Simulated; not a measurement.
# Si$_{2}$H$_{6}$O: molecular dynamics (part 1 of 4)

Si$_{2}$H$_{6}$O, computed with RKS BLYP-D4/def2-SVP.

It belongs to a series of runs on one base structure; here: dynamics from the highest image of the converged band. Figures and captions count atoms from 1; the log counts them from 0 in places.

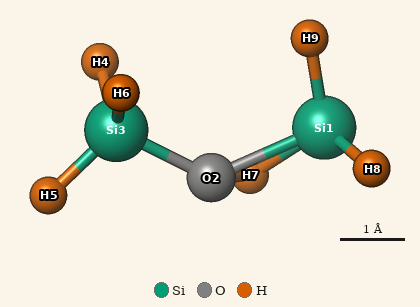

Fig. 1: The starting structure (ball-and-stick view, seen at a tilt; atoms are numbered from 1 in the order of the input).

## The input
```yaml
crystal:
  periodic: [false, false, false]
  atoms:
    - { symbol: Si, position_ang: [0.238173, 0.083403, -0.534318] }
    - { symbol: O, position_ang: [0.627534, 0.045778, 1.391564] }
    - { symbol: Si, position_ang: [-0.31498, -0.558559, 2.688887] }
    - { symbol: H, position_ang: [-0.672974, -1.993761, 2.439275] }
    - { symbol: H, position_ang: [0.486437, -0.450288, 3.948057] }
    - { symbol: H, position_ang: [-1.558664, 0.272831, 2.770812] }
    - { symbol: H, position_ang: [1.263899, -0.658096, 0.564128] }
    - { symbol: H, position_ang: [0.207642, 1.571636, -0.827811] }
    - { symbol: H, position_ang: [-1.235468, -0.293643, -0.564292] }
basis:
  gaussian: { orbitals: def2-SVP }
hamiltonian:
  xc: blyp
  dispersion: d4
md:
  timestep: 0.5
  n_steps: 200
  ensemble: nve
  temperature: 300.0
  initial_velocities: maxwell_boltzmann
  seed: 11822
```

Launch command:
```bash
dft run input.yaml --threads 1 --pin off --max-ram 2048MiB --backend cpu --events-out ev --progress --plain --runs-dir out
```

## What the program printed
```
Engine: dft, aarch64-unknown-linux-gnu
Functional definition: BLYP
  parameter beta = 0.0042
  parameter a = 0.04918
  parameter b = 0.132
  parameter c = 0.2533
  parameter d = 0.349
  exchange = b88_x(beta = beta)
  correlation = lyp_c(a = a, b = b, c = c, d = d)
883 factors; their error is unknown
mean field evaluation 1: about -17885.1439 eV, gradient 5.4e1 eV
mean field evaluation 2: about -17832.2127 eV, gradient 1.6e2 eV
mean field evaluation 4: about -17890.3490 eV, gradient 1.2e1 eV
mean field evaluation 8: about -17890.9402 eV, gradient 1.9e-1 eV
mean field evaluation 16: about -17890.8712 eV, gradient 5.5e-5 eV
mean field -17890.87117589 eV, -657.4773888458 hartree, gradient 5.5e-5 eV, S^2 0.000000; 0 other end points of the search recorded, 0 dependent functions left out
the calculation of the forces begins
reference -17890.87152779 eV, -657.4774017782 hartree; 21, 21 occupied and 59, 59 virtual orbitals, 883 factors
md step     0: t =     0.00 fs  T =   300.0 K  F+E_penalty+E_count = -17891.23630980 eV  E_kin = 0.271446 eV  conserved = -17890.96486380 eV  (25 SCF iters)
these checks for a lower state are left out or cut short: starts, cluster_reference, orbital_swaps, neighbouring_geometries, increment
883 factors; their error is unknown
mean field -17890.86908657 eV, -657.4773120649 hartree, gradient 8.0e-6 eV, S^2 0.000000; 0 other end points of the search recorded, 0 dependent functions left out
the calculation of the forces begins
reference -17890.86943842 eV, -657.4773249949 hartree; 21, 21 occupied and 59, 59 virtual orbitals, 883 factors
md step     1: t =     0.50 fs  T =   298.9 K  F+E_penalty+E_count = -17891.23533526 eV  E_kin = 0.270487 eV  conserved = -17890.96484864 eV  (29 SCF iters, 3 dispersion substeps)
[... from here on the SCF iterations and repeated set-up lines of each step are left out, up to the last step ...]
md step     2: t =     1.00 fs  T =   296.3 K  F+E_penalty+E_count = -17891.23289812 eV  E_kin = 0.268106 eV  conserved = -17890.96479206 eV  (29 SCF iters, 3 dispersion substeps)
md step     3: t =     1.50 fs  T =   293.1 K  F+E_penalty+E_count = -17891.22990135 eV  E_kin = 0.265197 eV  conserved = -17890.96470389 eV  (29 SCF iters, 3 dispersion substeps)
md step     4: t =     2.00 fs  T =   290.8 K  F+E_penalty+E_count = -17891.22774782 eV  E_kin = 0.263150 eV  conserved = -17890.96459805 eV  (29 SCF iters, 3 dispersion substeps)
md step     5: t =     2.50 fs  T =   291.4 K  F+E_penalty+E_count = -17891.22812495 eV  E_kin = 0.263633 eV  conserved = -17890.96449147 eV  (29 SCF iters, 3 dispersion substeps)
md step     6: t =     3.00 fs  T =   296.6 K  F+E_penalty+E_count = -17891.23274105 eV  E_kin = 0.268336 eV  conserved = -17890.96440487 eV  (29 SCF iters, 3 dispersion substeps)
md step     7: t =     3.50 fs  T =   308.0 K  F+E_penalty+E_count = -17891.24302743 eV  E_kin = 0.278669 eV  conserved = -17890.96435884 eV  (29 SCF iters, 3 dispersion substeps)
md step     8: t =     4.00 fs  T =   326.5 K  F+E_penalty+E_count = -17891.25983491 eV  E_kin = 0.295460 eV  conserved = -17890.96437476 eV  (28 SCF iters, 3 dispersion substeps)
md step     9: t =     4.50 fs  T =   352.2 K  F+E_penalty+E_count = -17891.28313660 eV  E_kin = 0.318665 eV  conserved = -17890.96447180 eV  (28 SCF iters, 3 dispersion substeps)
md step    10: t =     5.00 fs  T =   383.6 K  F+E_penalty+E_count = -17891.31177890 eV  E_kin = 0.347119 eV  conserved = -17890.96466026 eV  (27 SCF iters, 3 dispersion substeps)
md step    11: t =     5.50 fs  T =   418.3 K  F+E_penalty+E_count = -17891.34338004 eV  E_kin = 0.378453 eV  conserved = -17890.96492677 eV  (27 SCF iters, 3 dispersion substeps)
md step    12: t =     6.00 fs  T =   452.4 K  F+E_penalty+E_count = -17891.37458662 eV  E_kin = 0.409375 eV  conserved = -17890.96521192 eV  (27 SCF iters, 3 dispersion substeps)
md step    13: t =     6.50 fs  T =   482.5 K  F+E_penalty+E_count = -17891.40198097 eV  E_kin = 0.436582 eV  conserved = -17890.96539848 eV  (27 SCF iters, 3 dispersion substeps)
md step    14: t =     7.00 fs  T =   506.6 K  F+E_penalty+E_count = -17891.42375161 eV  E_kin = 0.458403 eV  conserved = -17890.96534849 eV  (27 SCF iters, 3 dispersion substeps)
md step    15: t =     7.50 fs  T =   526.6 K  F+E_penalty+E_count = -17891.44151296 eV  E_kin = 0.476491 eV  conserved = -17890.96502147 eV  (27 SCF iters, 3 dispersion substeps)
md step    16: t =     8.00 fs  T =   548.2 K  F+E_penalty+E_count = -17891.46060182 eV  E_kin = 0.495997 eV  conserved = -17890.96460523 eV  (27 SCF iters, 3 dispersion substeps)
md step    17: t =     8.50 fs  T =   577.7 K  F+E_penalty+E_count = -17891.48719625 eV  E_kin = 0.522731 eV  conserved = -17890.96446526 eV  (26 SCF iters, 3 dispersion substeps)
md step    18: t =     9.00 fs  T =   617.1 K  F+E_penalty+E_count = -17891.52320283 eV  E_kin = 0.558368 eV  conserved = -17890.96483517 eV  (26 SCF iters, 3 dispersion substeps)
md step    19: t =     9.50 fs  T =   660.5 K  F+E_penalty+E_count = -17891.56321387 eV  E_kin = 0.597666 eV  conserved = -17890.96554771 eV  (27 SCF iters, 3 dispersion substeps)
md step    20: t =    10.00 fs  T =   697.2 K  F+E_penalty+E_count = -17891.59703660 eV  E_kin = 0.630865 eV  conserved = -17890.96617117 eV  (27 SCF iters, 3 dispersion substeps)
md step    21: t =    10.50 fs  T =   717.9 K  F+E_penalty+E_count = -17891.61591177 eV  E_kin = 0.649532 eV  conserved = -17890.96637953 eV  (27 SCF iters, 3 dispersion substeps)
md step    22: t =    11.00 fs  T =   719.6 K  F+E_penalty+E_count = -17891.61727274 eV  E_kin = 0.651126 eV  conserved = -17890.96614648 eV  (27 SCF iters, 3 dispersion substeps)
md step    23: t =    11.50 fs  T =   706.8 K  F+E_penalty+E_count = -17891.60522098 eV  E_kin = 0.639564 eV  conserved = -17890.96565675 eV  (27 SCF iters, 3 dispersion substeps)
md step    24: t =    12.00 fs  T =   688.2 K  F+E_penalty+E_count = -17891.58782173 eV  E_kin = 0.622687 eV  conserved = -17890.96513492 eV  (27 SCF iters, 3 dispersion substeps)
md step    25: t =    12.50 fs  T =   673.0 K  F+E_penalty+E_count = -17891.57367316 eV  E_kin = 0.608930 eV  conserved = -17890.96474318 eV  (27 SCF iters, 3 dispersion substeps)
md step    26: t =    13.00 fs  T =   668.4 K  F+E_penalty+E_count = -17891.56932038 eV  E_kin = 0.604757 eV  conserved = -17890.96456375 eV  (27 SCF iters, 3 dispersion substeps)
md step    27: t =    13.50 fs  T =   677.8 K  F+E_penalty+E_count = -17891.57787674 eV  E_kin = 0.613258 eV  conserved = -17890.96461896 eV  (27 SCF iters, 3 dispersion substeps)
md step    28: t =    14.00 fs  T =   700.4 K  F+E_penalty+E_count = -17891.59860109 eV  E_kin = 0.633707 eV  conserved = -17890.96489372 eV  (27 SCF iters, 3 dispersion substeps)
md step    29: t =    14.50 fs  T =   731.4 K  F+E_penalty+E_count = -17891.62710252 eV  E_kin = 0.661755 eV  conserved = -17890.96534776 eV  (28 SCF iters, 3 dispersion substeps)
md step    30: t =    15.00 fs  T =   762.7 K  F+E_penalty+E_count = -17891.65601882 eV  E_kin = 0.690115 eV  conserved = -17890.96590384 eV  (28 SCF iters, 3 dispersion substeps)
md step    31: t =    15.50 fs  T =   784.6 K  F+E_penalty+E_count = -17891.67631215 eV  E_kin = 0.709885 eV  conserved = -17890.96642740 eV  (27 SCF iters, 3 dispersion substeps)
md step    32: t =    16.00 fs  T =   787.8 K  F+E_penalty+E_count = -17891.67950467 eV  E_kin = 0.712798 eV  conserved = -17890.96670619 eV  (28 SCF iters, 3 dispersion substeps)
md step    33: t =    16.50 fs  T =   767.6 K  F+E_penalty+E_count = -17891.66101888 eV  E_kin = 0.694518 eV  conserved = -17890.96650103 eV  (28 SCF iters, 3 dispersion substeps)
md step    34: t =    17.00 fs  T =   727.2 K  F+E_penalty+E_count = -17891.62373172 eV  E_kin = 0.658016 eV  conserved = -17890.96571593 eV  (27 SCF iters, 3 dispersion substeps)
md step    35: t =    17.50 fs  T =   679.2 K  F+E_penalty+E_count = -17891.57915059 eV  E_kin = 0.614527 eV  conserved = -17890.96462364 eV  (28 SCF iters, 3 dispersion substeps)
md step    36: t =    18.00 fs  T =   640.3 K  F+E_penalty+E_count = -17891.54319098 eV  E_kin = 0.579352 eV  conserved = -17890.96383922 eV  (28 SCF iters, 3 dispersion substeps)
md step    37: t =    18.50 fs  T =   622.7 K  F+E_penalty+E_count = -17891.52726534 eV  E_kin = 0.563408 eV  conserved = -17890.96385712 eV  (25 SCF iters, 3 dispersion substeps)
md step    38: t =    19.00 fs  T =   626.3 K  F+E_penalty+E_count = -17891.53127250 eV  E_kin = 0.566698 eV  conserved = -17890.96457407 eV  (27 SCF iters, 3 dispersion substeps)
md step    39: t =    19.50 fs  T =   640.5 K  F+E_penalty+E_count = -17891.54498659 eV  E_kin = 0.579572 eV  conserved = -17890.96541463 eV  (28 SCF iters, 3 dispersion substeps)
md step    40: t =    20.00 fs  T =   652.4 K  F+E_penalty+E_count = -17891.55617895 eV  E_kin = 0.590295 eV  conserved = -17890.96588437 eV  (27 SCF iters, 3 dispersion substeps)
md step    41: t =    20.50 fs  T =   654.3 K  F+E_penalty+E_count = -17891.55791028 eV  E_kin = 0.592036 eV  conserved = -17890.96587405 eV  (27 SCF iters, 3 dispersion substeps)
md step    42: t =    21.00 fs  T =   646.4 K  F+E_penalty+E_count = -17891.55043922 eV  E_kin = 0.584887 eV  conserved = -17890.96555219 eV  (27 SCF iters, 3 dispersion substeps)
md step    43: t =    21.50 fs  T =   634.1 K  F+E_penalty+E_count = -17891.53891977 eV  E_kin = 0.573777 eV  conserved = -17890.96514250 eV  (28 SCF iters, 3 dispersion substeps)
md step    44: t =    22.00 fs  T =   624.7 K  F+E_penalty+E_count = -17891.53002486 eV  E_kin = 0.565222 eV  conserved = -17890.96480303 eV  (27 SCF iters, 3 dispersion substeps)
md step    45: t =    22.50 fs  T =   624.2 K  F+E_penalty+E_count = -17891.52940227 eV  E_kin = 0.564790 eV  conserved = -17890.96461240 eV  (28 SCF iters, 3 dispersion substeps)
md step    46: t =    23.00 fs  T =   636.3 K  F+E_penalty+E_count = -17891.54031129 eV  E_kin = 0.575713 eV  conserved = -17890.96459806 eV  (28 SCF iters, 3 dispersion substeps)
md step    47: t =    23.50 fs  T =   661.3 K  F+E_penalty+E_count = -17891.56309046 eV  E_kin = 0.598328 eV  conserved = -17890.96476211 eV  (28 SCF iters, 3 dispersion substeps)
md step    48: t =    24.00 fs  T =   696.3 K  F+E_penalty+E_count = -17891.59508862 eV  E_kin = 0.630002 eV  conserved = -17890.96508704 eV  (28 SCF iters, 3 dispersion substeps)
md step    49: t =    24.50 fs  T =   735.4 K  F+E_penalty+E_count = -17891.63096791 eV  E_kin = 0.665447 eV  conserved = -17890.96552046 eV  (28 SCF iters, 3 dispersion substeps)
md step    50: t =    25.00 fs  T =   771.0 K  F+E_penalty+E_count = -17891.66360293 eV  E_kin = 0.697658 eV  conserved = -17890.96594463 eV  (27 SCF iters, 3 dispersion substeps)
md step    51: t =    25.50 fs  T =   795.5 K  F+E_penalty+E_count = -17891.68597003 eV  E_kin = 0.719802 eV  conserved = -17890.96616850 eV  (28 SCF iters, 3 dispersion substeps)
md step    52: t =    26.00 fs  T =   804.7 K  F+E_penalty+E_count = -17891.69408189 eV  E_kin = 0.728091 eV  conserved = -17890.96599070 eV  (28 SCF iters, 3 dispersion substeps)
md step    53: t =    26.50 fs  T =   800.7 K  F+E_penalty+E_count = -17891.68990390 eV  E_kin = 0.724527 eV  conserved = -17890.96537720 eV  (28 SCF iters, 3 dispersion substeps)
md step    54: t =    27.00 fs  T =   792.5 K  F+E_penalty+E_count = -17891.68169407 eV  E_kin = 0.717060 eV  conserved = -17890.96463397 eV  (28 SCF iters, 3 dispersion substeps)
md step    55: t =    27.50 fs  T =   790.5 K  F+E_penalty+E_count = -17891.67953931 eV  E_kin = 0.715246 eV  conserved = -17890.96429325 eV  (28 SCF iters, 3 dispersion substeps)
md step    56: t =    28.00 fs  T =   799.4 K  F+E_penalty+E_count = -17891.68793761 eV  E_kin = 0.723285 eV  conserved = -17890.96465245 eV  (27 SCF iters, 3 dispersion substeps)
md step    57: t =    28.50 fs  T =   813.8 K  F+E_penalty+E_count = -17891.70175774 eV  E_kin = 0.736302 eV  conserved = -17890.96545581 eV  (28 SCF iters, 3 dispersion substeps)
md step    58: t =    29.00 fs  T =   821.9 K  F+E_penalty+E_count = -17891.70978467 eV  E_kin = 0.743633 eV  conserved = -17890.96615170 eV  (27 SCF iters, 3 dispersion substeps)
md step    59: t =    29.50 fs  T =   813.5 K  F+E_penalty+E_count = -17891.70244580 eV  E_kin = 0.736069 eV  conserved = -17890.96637642 eV  (28 SCF iters, 3 dispersion substeps)
md step    60: t =    30.00 fs  T =   785.7 K  F+E_penalty+E_count = -17891.67708057 eV  E_kin = 0.710952 eV  conserved = -17890.96612889 eV  (28 SCF iters, 3 dispersion substeps)
md step    61: t =    30.50 fs  T =   743.2 K  F+E_penalty+E_count = -17891.63809600 eV  E_kin = 0.672479 eV  conserved = -17890.96561687 eV  (28 SCF iters, 3 dispersion substeps)
md step    62: t =    31.00 fs  T =   695.0 K  F+E_penalty+E_count = -17891.59394118 eV  E_kin = 0.628877 eV  conserved = -17890.96506463 eV  (28 SCF iters, 3 dispersion substeps)
md step    63: t =    31.50 fs  T =   651.0 K  F+E_penalty+E_count = -17891.55366802 eV  E_kin = 0.589044 eV  conserved = -17890.96462419 eV  (28 SCF iters, 3 dispersion substeps)
md step    64: t =    32.00 fs  T =   619.0 K  F+E_penalty+E_count = -17891.52446130 eV  E_kin = 0.560081 eV  conserved = -17890.96438010 eV  (28 SCF iters, 3 dispersion substeps)
md step    65: t =    32.50 fs  T =   603.3 K  F+E_penalty+E_count = -17891.51022706 eV  E_kin = 0.545855 eV  conserved = -17890.96437227 eV  (28 SCF iters, 3 dispersion substeps)
md step    66: t =    33.00 fs  T =   603.8 K  F+E_penalty+E_count = -17891.51092932 eV  E_kin = 0.546321 eV  conserved = -17890.96460837 eV  (28 SCF iters, 3 dispersion substeps)
md step    67: t =    33.50 fs  T =   616.1 K  F+E_penalty+E_count = -17891.52251317 eV  E_kin = 0.557462 eV  conserved = -17890.96505082 eV  (28 SCF iters, 3 dispersion substeps)
md step    68: t =    34.00 fs  T =   632.2 K  F+E_penalty+E_count = -17891.53762708 eV  E_kin = 0.572048 eV  conserved = -17890.96557904 eV  (28 SCF iters, 3 dispersion substeps)
md step    69: t =    34.50 fs  T =   642.9 K  F+E_penalty+E_count = -17891.54765474 eV  E_kin = 0.581691 eV  conserved = -17890.96596385 eV  (28 SCF iters, 3 dispersion substeps)
md step    70: t =    35.00 fs  T =   641.5 K  F+E_penalty+E_count = -17891.54633598 eV  E_kin = 0.580417 eV  conserved = -17890.96591947 eV  (28 SCF iters, 3 dispersion substeps)
md step    71: t =    35.50 fs  T =   628.5 K  F+E_penalty+E_count = -17891.53400130 eV  E_kin = 0.568691 eV  conserved = -17890.96531066 eV  (27 SCF iters, 3 dispersion substeps)
md step    72: t =    36.00 fs  T =   613.3 K  F+E_penalty+E_count = -17891.51931165 eV  E_kin = 0.554892 eV  conserved = -17890.96441944 eV  (27 SCF iters, 3 dispersion substeps)
md step    73: t =    36.50 fs  T =   609.0 K  F+E_penalty+E_count = -17891.51491430 eV  E_kin = 0.551009 eV  conserved = -17890.96390510 eV  (27 SCF iters, 3 dispersion substeps)
md step    74: t =    37.00 fs  T =   623.1 K  F+E_penalty+E_count = -17891.52801709 eV  E_kin = 0.563773 eV  conserved = -17890.96424401 eV  (28 SCF iters, 3 dispersion substeps)
md step    75: t =    37.50 fs  T =   650.5 K  F+E_penalty+E_count = -17891.55376257 eV  E_kin = 0.588549 eV  conserved = -17890.96521348 eV  (27 SCF iters, 3 dispersion substeps)
md step    76: t =    38.00 fs  T =   676.6 K  F+E_penalty+E_count = -17891.57832366 eV  E_kin = 0.612194 eV  conserved = -17890.96613010 eV  (28 SCF iters, 3 dispersion substeps)
md step    77: t =    38.50 fs  T =   687.5 K  F+E_penalty+E_count = -17891.58855782 eV  E_kin = 0.622060 eV  conserved = -17890.96649802 eV  (27 SCF iters, 3 dispersion substeps)
md step    78: t =    39.00 fs  T =   677.5 K  F+E_penalty+E_count = -17891.57930565 eV  E_kin = 0.613017 eV  conserved = -17890.96628882 eV  (27 SCF iters, 3 dispersion substeps)
md step    79: t =    39.50 fs  T =   650.3 K  F+E_penalty+E_count = -17891.55412866 eV  E_kin = 0.588380 eV  conserved = -17890.96574864 eV  (27 SCF iters, 3 dispersion substeps)
md step    80: t =    40.00 fs  T =   615.2 K  F+E_penalty+E_count = -17891.52179311 eV  E_kin = 0.556648 eV  conserved = -17890.96514474 eV  (27 SCF iters, 3 dispersion substeps)
md step    81: t =    40.50 fs  T =   583.0 K  F+E_penalty+E_count = -17891.49216712 eV  E_kin = 0.527513 eV  conserved = -17890.96465448 eV  (28 SCF iters, 3 dispersion substeps)
md step    82: t =    41.00 fs  T =   562.5 K  F+E_penalty+E_count = -17891.47334501 eV  E_kin = 0.508979 eV  conserved = -17890.96436580 eV  (27 SCF iters, 3 dispersion substeps)
md step    83: t =    41.50 fs  T =   559.0 K  F+E_penalty+E_count = -17891.47011427 eV  E_kin = 0.505797 eV  conserved = -17890.96431751 eV  (28 SCF iters, 3 dispersion substeps)
md step    84: t =    42.00 fs  T =   573.3 K  F+E_penalty+E_count = -17891.48327800 eV  E_kin = 0.518759 eV  conserved = -17890.96451901 eV  (28 SCF iters, 3 dispersion substeps)
md step    85: t =    42.50 fs  T =   601.8 K  F+E_penalty+E_count = -17891.50950541 eV  E_kin = 0.544554 eV  conserved = -17890.96495099 eV  (28 SCF iters, 3 dispersion substeps)
md step    86: t =    43.00 fs  T =   636.8 K  F+E_penalty+E_count = -17891.54171204 eV  E_kin = 0.576169 eV  conserved = -17890.96554325 eV  (28 SCF iters, 3 dispersion substeps)
md step    87: t =    43.50 fs  T =   667.7 K  F+E_penalty+E_count = -17891.57028728 eV  E_kin = 0.604143 eV  conserved = -17890.96614397 eV  (28 SCF iters, 3 dispersion substeps)
md step    88: t =    44.00 fs  T =   684.2 K  F+E_penalty+E_count = -17891.58556801 eV  E_kin = 0.619047 eV  conserved = -17890.96652051 eV  (28 SCF iters, 3 dispersion substeps)
md step    89: t =    44.50 fs  T =   679.7 K  F+E_penalty+E_count = -17891.58147687 eV  E_kin = 0.615041 eV  conserved = -17890.96643568 eV  (28 SCF iters, 3 dispersion substeps)
md step    90: t =    45.00 fs  T =   655.6 K  F+E_penalty+E_count = -17891.55901731 eV  E_kin = 0.593179 eV  conserved = -17890.96583818 eV  (28 SCF iters, 3 dispersion substeps)
md step    91: t =    45.50 fs  T =   620.9 K  F+E_penalty+E_count = -17891.52684557 eV  E_kin = 0.561814 eV  conserved = -17890.96503127 eV  (28 SCF iters, 3 dispersion substeps)
md step    92: t =    46.00 fs  T =   588.1 K  F+E_penalty+E_count = -17891.49669162 eV  E_kin = 0.532143 eV  conserved = -17890.96454820 eV  (28 SCF iters, 3 dispersion substeps)
md step    93: t =    46.50 fs  T =   564.7 K  F+E_penalty+E_count = -17891.47563959 eV  E_kin = 0.510938 eV  conserved = -17890.96470113 eV  (28 SCF iters, 3 dispersion substeps)
md step    94: t =    47.00 fs  T =   548.6 K  F+E_penalty+E_count = -17891.46162498 eV  E_kin = 0.496349 eV  conserved = -17890.96527625 eV  (28 SCF iters, 3 dispersion substeps)
md step    95: t =    47.50 fs  T =   531.1 K  F+E_penalty+E_count = -17891.44630734 eV  E_kin = 0.480527 eV  conserved = -17890.96578074 eV  (28 SCF iters, 3 dispersion substeps)
md step    96: t =    48.00 fs  T =   504.2 K  F+E_penalty+E_count = -17891.42210402 eV  E_kin = 0.456214 eV  conserved = -17890.96588985 eV  (28 SCF iters, 3 dispersion substeps)
md step    97: t =    48.50 fs  T =   465.9 K  F+E_penalty+E_count = -17891.38712138 eV  E_kin = 0.421514 eV  conserved = -17890.96560698 eV  (28 SCF iters, 3 dispersion substeps)
md step    98: t =    49.00 fs  T =   420.3 K  F+E_penalty+E_count = -17891.34541762 eV  E_kin = 0.380294 eV  conserved = -17890.96512328 eV  (28 SCF iters, 3 dispersion substeps)
md step    99: t =    49.50 fs  T =   375.4 K  F+E_penalty+E_count = -17891.30431292 eV  E_kin = 0.339672 eV  conserved = -17890.96464059 eV  (28 SCF iters, 3 dispersion substeps)
md step   100: t =    50.00 fs  T =   339.3 K  F+E_penalty+E_count = -17891.27130361 eV  E_kin = 0.307011 eV  conserved = -17890.96429244 eV  (28 SCF iters, 3 dispersion substeps)
```

The BLYP-D4/def2-SVP dynamics run behind this (9 atoms in its input) took 12 min of wall time on one thread of Arm Neoverse N1, with a peak memory of 0.14 GiB. The host was shared with other jobs. The program was a development build.
